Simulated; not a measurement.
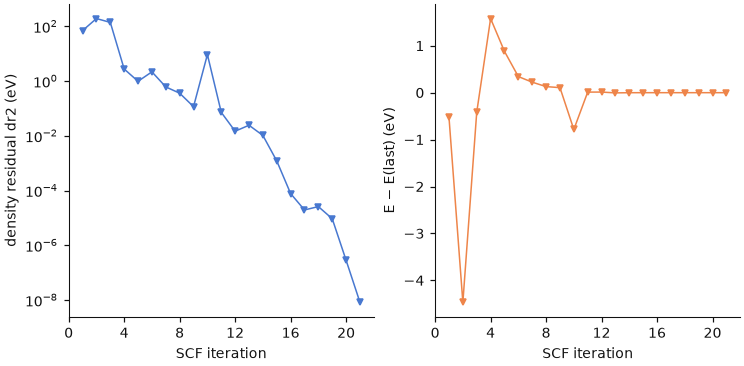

The plot shows the SCF iterations of a calculation: density residual dr2, Harris–Foulkes energy less its last value. dr2 is the charge part; the magnetisation has a residual of its own.

The run: GdCo$_{2}$B$_{2}$ (I4/mmm, 5 atoms in the cell), by DFT PBEsol, scalar-relativistic, plane waves, PAW; cutoff 420 eV, 8×8×8 k-mesh, Gaussian smearing of 0.1 eV, collinear spins.

Question: Was self-consistency reached?

Answer: The run converged; it took 21 iterations. The residual falls unevenly and jumps up by a factor of two or more 3 times on the way down, most sharply at step 10 (by a factor of about 80). The program keeps the magnetisation out of the quasi-Newton mixer until iteration 8 and then restarts the mixer with it.

Question: Read the residual at the first and at the last step drawn.

Answer: It starts near 70 and ends near 8 × 10⁻⁹ eV.

Timing: the PBEsol single point behind this (5 atoms in its input) took 6.1 s on 8 threads of Arm Neoverse V1, with a peak memory of 0.62 GiB. The host was shared, so the time is rough. The program was a development build.
